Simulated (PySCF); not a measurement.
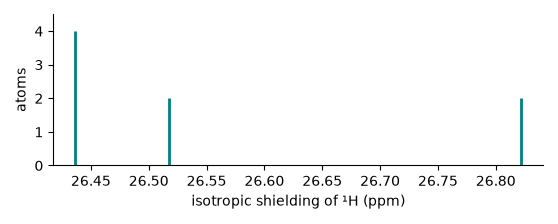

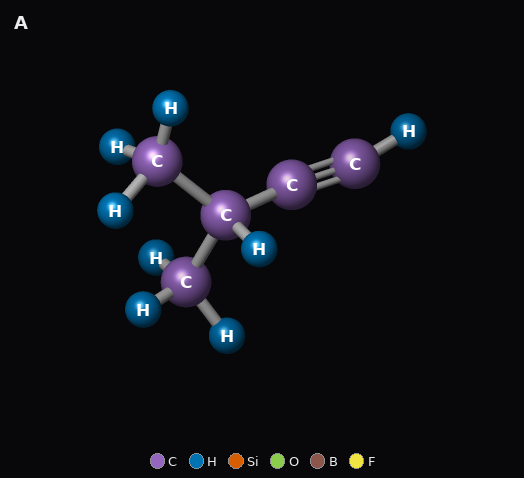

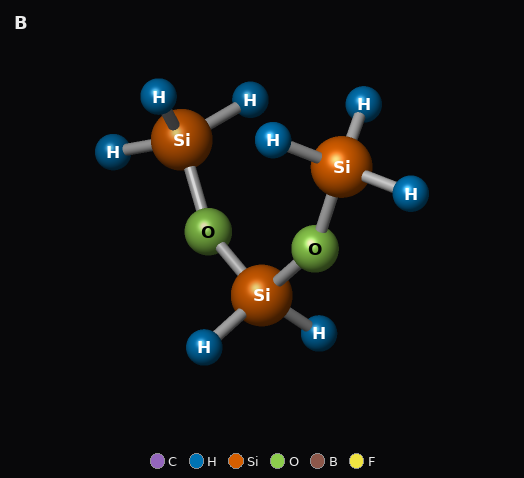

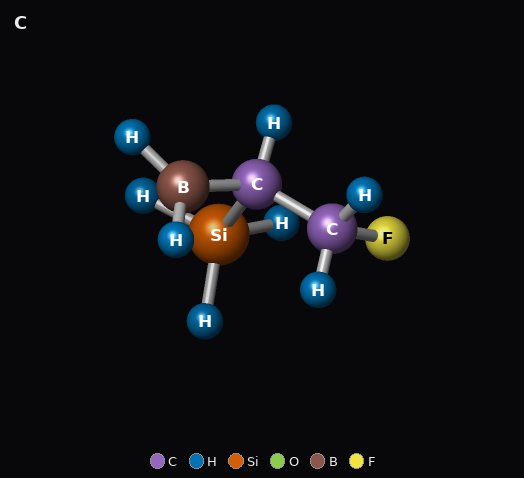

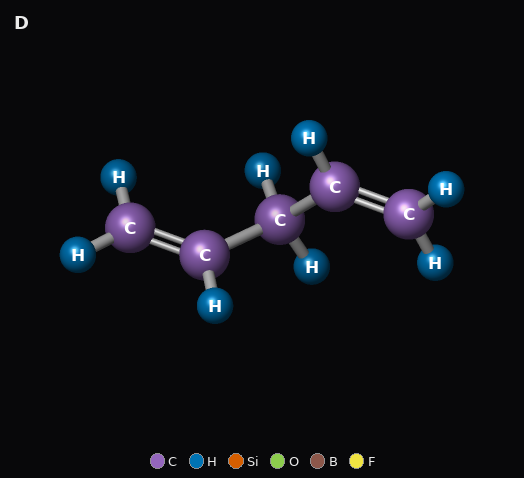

The sticks are computed shieldings of one of the molecules, for one fixed geometry (GFN2-xTB) with near-equal lines merged to their mean. Low shielding means a high chemical shift. Method: GIAO PBE0/pcSseg-1 NMR shielding, non-relativistic, gas phase (PySCF 2.14.0).

Which molecule gives this pattern?

B, `[SiH3]O[SiH2]O[SiH3]`. Its 8 H atoms give lines at 26.44 (4 atoms), 26.52 (2 atoms), 26.82 (2 atoms) ppm.

The geometry is semi-empirical. Around B, Si such bond lengths and angles can be off by a tenth of an ångström or more and by several degrees, and values that hang on the shape move with them.

Time and hardware: 4 timed runs behind this (PBE0/pcSseg-1 NMR shielding; inputs of 13 atoms) took 8.8 to 13 s of wall time each, on one thread (processor not recorded).
